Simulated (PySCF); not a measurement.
```tsv
atom	x (Å)	y (Å)	z (Å)
C	-2.5252	-1.4250	-1.6319
C	-1.7455	-0.3895	-1.3720
C	-1.7872	0.4332	-0.1335
C	-1.5619	1.9085	-0.4507
Si	-0.5012	-0.2293	1.1206
N	1.0066	-0.2689	0.3095
C	2.2457	-0.6508	0.9453
C	3.4334	0.0534	0.2992
H	-3.2906	-1.7421	-0.9425
H	-2.4354	-1.9974	-2.5401
H	-0.9904	-0.0949	-2.0917
H	-2.7694	0.3197	0.3320
H	-1.6313	2.5089	0.4531
H	-0.5770	2.0616	-0.8866
H	-2.3091	2.2678	-1.1583
H	-0.3479	0.6994	2.2460
H	-0.9845	-1.5254	1.6291
H	1.0208	-0.4735	-0.6790
H	2.1722	-0.3725	1.9978
H	2.3969	-1.7389	0.9001
H	4.3542	-0.2101	0.8130
H	3.2984	1.1306	0.3481
H	3.5235	-0.2377	-0.7455
```

Geometry: GFN2-xTB.

Level of theory: PySCF, PBE0/pcSseg-1, SCF density, gas phase, non-relativistic.

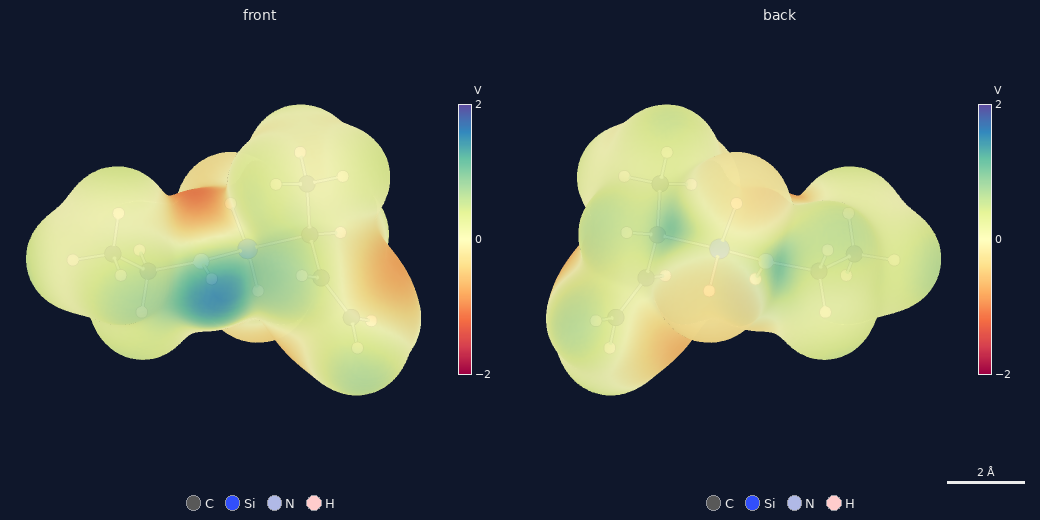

C6H15NSi (SMILES C=C[C@H](C)[SiH2]NCC). The molecular electrostatic potential painted on the density surface at 0.002 e/bohr³, seen from the front and from behind; the colour scale runs from red (negative) to blue (positive).

Question: Which sites attract a positive test charge, and which a negative one?

Answer: A positive charge is drawn to the negative regions and a negative charge to the positive ones. The most negative region (about −1.0 V) lies over N6, the most positive (about +1.5 V) over H18. N6 is a likely acceptor of a hydrogen bond.

Question: How polar is the molecule by this calculation?

Answer: Its dipole moment is 0.85 D.

The PBE0/pcSseg-1 NMR shielding run behind this (23 atoms in its input) took 96 s on one thread of Arm Neoverse N1, with a peak memory of 1 GiB. The host was shared with other jobs.
